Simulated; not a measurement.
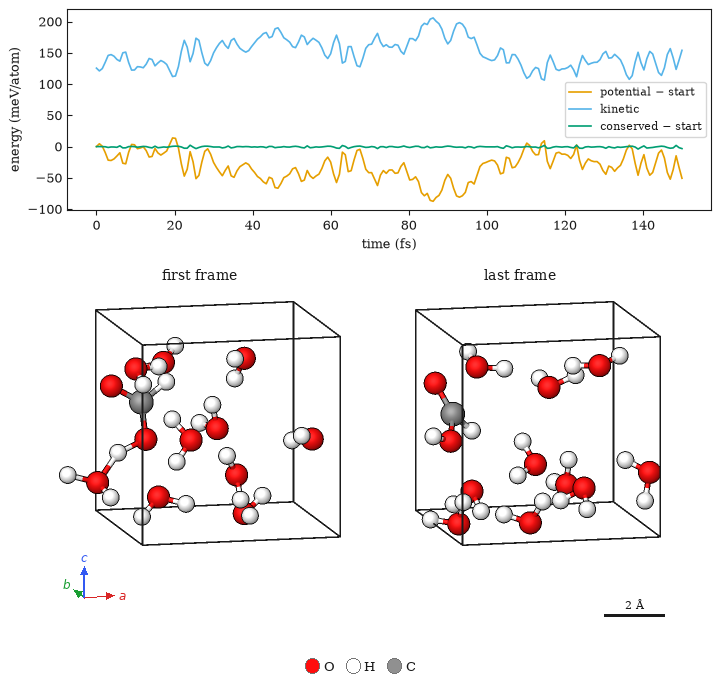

Molecular dynamics of a periodic cell with 10 H2O + 1 HCOOH at 1.15 g/cm³, 150 fs long. It starts from the last geometry of an earlier run, with fresh velocities. The picture is a ball-and-stick view of the simulation cell, seen slightly off an axis.

Theory: DFT PBE-D3(BJ), scalar-relativistic, plane waves, PAW. Run with plane-wave cutoff 150 eV; k-point mesh 1 × 1 × 1; Fermi-Dirac smearing 0.05 eV; Nosé-Hoover thermostat (NVT); set temperature 1000 K; time step 0.75 fs; thermostat time 200.0 fs.

Input
```yaml
crystal:
  lattice:
    - [6.887311, 0.0, 0.0]
    - [0.0, 6.887311, 0.0]
    - [0.0, 0.0, 6.887311]
  atoms:
    - { symbol: O, position: [0.30915765, 0.9750439, 0.05217085] }
    - { symbol: H, position: [0.4334885, 0.91471724, 0.02311823] }
    - { symbol: H, position: [0.20984948, 0.90849175, -0.03070165] }
    - { symbol: O, position: [0.72140919, 0.88680709, 0.96785679] }
    - { symbol: H, position: [0.7169338, 0.74574047, 0.98196662] }
    - { symbol: H, position: [0.82558033, 0.9375293, 1.04403124] }
    - { symbol: O, position: [0.98575505, 0.0944303, 0.85989377] }
    - { symbol: H, position: [0.99207976, -0.03535485, 0.80363996] }
    - { symbol: H, position: [1.11167431, 0.13989643, 0.85927711] }
    - { symbol: O, position: [0.20503148, 0.43247774, 0.82429032] }
    - { symbol: H, position: [0.09178401, 0.50296859, 0.78738236] }
    - { symbol: H, position: [0.28808935, 0.53254347, 0.88648876] }
    - { symbol: O, position: [0.90105786, 0.55271485, 0.21542458] }
    - { symbol: H, position: [0.74565495, 0.53385591, 0.26278729] }
    - { symbol: H, position: [0.93802279, 0.43015204, 0.16082231] }
    - { symbol: O, position: [0.26560311, 0.09739812, 0.4923466] }
    - { symbol: H, position: [0.18272047, 0.05500811, 0.3945729] }
    - { symbol: H, position: [0.18163185, 0.14566484, 0.59083861] }
    - { symbol: O, position: [0.87126779, 1.07075055, 0.47690223] }
    - { symbol: H, position: [0.798635, 1.1947014, 0.45153196] }
    - { symbol: H, position: [0.79570589, 0.97496094, 0.51330865] }
    - { symbol: O, position: [0.61450594, 0.43562469, 0.82728066] }
    - { symbol: H, position: [0.58368091, 0.50826703, 0.71494851] }
    - { symbol: H, position: [0.53984146, 0.31652205, 0.8486733] }
    - { symbol: O, position: [0.55898141, 0.77862203, 0.41824443] }
    - { symbol: H, position: [0.50047437, 0.90888959, 0.4261778] }
    - { symbol: H, position: [0.52570061, 0.74041275, 0.54517124] }
    - { symbol: O, position: [0.55971257, 0.36820973, 0.25849789] }
    - { symbol: H, position: [0.55440881, 0.26092297, 0.15415446] }
    - { symbol: H, position: [0.49615246, 0.30458705, 0.3673994] }
    - { symbol: O, position: [0.1754578, 0.68299842, 0.39720101] }
    - { symbol: C, position: [0.16931127, 0.75238111, 0.57097751] }
    - { symbol: O, position: [0.01594531, 0.74461083, 0.6591003] }
    - { symbol: H, position: [0.02268446, 0.63033962, 0.3458298] }
    - { symbol: H, position: [0.30597156, 0.79628268, 0.65948682] }
basis:
  ecutwfc: 150.0
kpoints:
  mp_grid: { grid: [1, 1, 1] }
hamiltonian:
  xc: pbe
  dispersion: d3bj
scf:
  occupations: { method: fermi_dirac, width: 0.05 }
  lower_state_search: "off"
  max_iter: 86
md:
  timestep: 0.75
  n_steps: 200
  ensemble: nvt_nose_hoover
  temperature: 1000.0
  initial_velocities: maxwell_boltzmann
  seed: 887059
  nose_hoover: { tau: 200.0, chain_length: 3 }
```

Run as
```bash
dft run input.yaml --threads 1 --pin off --max-ram 3072MiB --backend cpu --events-out ev --progress --plain --runs-dir out
```

Is this trajectory numerically sound?

Answer. The conserved quantity moves between −3.9 and 2.2 meV per atom from its start, in jumps that begin near 2.2 fs. That is too much for reliable dynamics. The plane-wave cutoff is below what these potentials need, so energies and forces are off. The mean temperature in the second half is 1176 K (standard deviation 199 K). The potential energy in the second half lies on average 34.1 meV per atom below the first frame.

Limits of the set-up: the cutoff lies below the recommended one; the periodic images lie only 6.9 Å apart, so the values are limited by the cell's size.

Cost: 2.2 min on 1 thread of Arm Neoverse V2, on a shared host, peak memory 0.26 GiB.
